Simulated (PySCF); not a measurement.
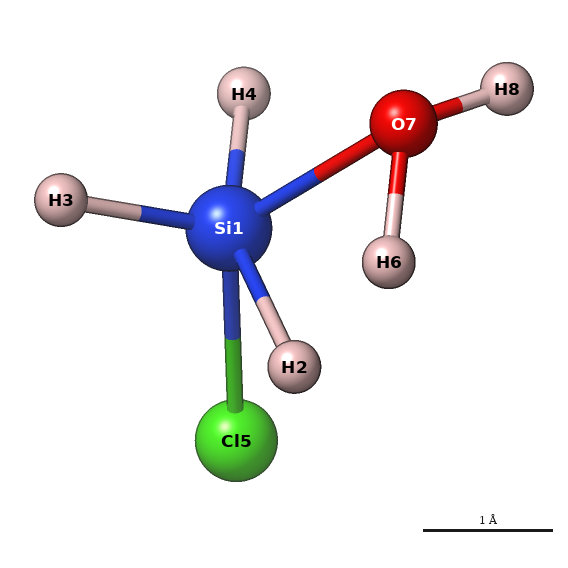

The view is orthographic, and the bar gives the scale. The geometry was computed by a saddle-point search with PBE0-D4/def2-TZVP.

Write Cartesian coordinates in Å in the frame of the picture: x to the right, y up, z towards the viewer, origin at the mean of the atomic positions.

```xyz
8
ClH5OSi
Si  -0.52  -0.02  -0.30
H   -0.01  -1.10   0.93
H   -1.82   0.20   0.36
H   -0.40   1.02  -1.36
Cl  -0.46  -1.67  -1.58
H    0.72  -0.28   1.07
O    0.84   0.79   0.67
H    1.64   1.06   0.21
```

Timing: the calculation behind this (8 atoms in its input) took 77 s (wall time) on 4 threads of Arm Neoverse V2. The host was shared with other jobs, which can slow a run.
